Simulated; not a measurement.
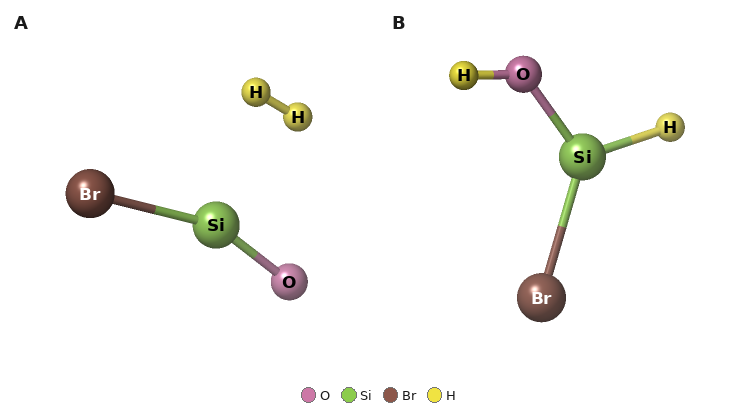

2 stationary structures of one formula. Charge +1, singlet. Geometries: PBE0-D4/def2-TZVP. Electronic energies: RHF-CCSD(T) (frozen core)/def2-TZVPP, without zero-point energy. No frequency run is at hand to confirm each as a minimum.

**Rank them by energy, lowest first.**

B is lowest (Cs); A lies 72.8 kcal/mol above it (Cs).

Give E(B) − E(A) in kcal/mol at these levels too: PBE0-D4/def2-TZVP; RHF-CCSD(T) (frozen core)/def2-TZVPP; B3LYP-D4/def2-TZVPP; PBE0-D4/def2-TZVPP; ωB97M-V/def2-TZVPP; r2SCAN-D4/def2-TZVPP; PBE-D4/def2-TZVPP.

```csv
level,E(B) − E(A) (kcal/mol)
PBE0-D4/def2-TZVP,−73.6
RHF-CCSD(T) (frozen core)/def2-TZVPP,−72.8
B3LYP-D4/def2-TZVPP,−72.3
PBE0-D4/def2-TZVPP,−74.2
ωB97M-V/def2-TZVPP,−74.9
r2SCAN-D4/def2-TZVPP,−70.5
PBE-D4/def2-TZVPP,−65.9
```

Timing: 14 timed runs behind this (inputs of 5 atoms) took 2 to 26 s of wall time each (median 3 s), on 2 threads of Intel Xeon Platinum 8259CL. The hosts were shared, so the times are rough. The program was a development build.
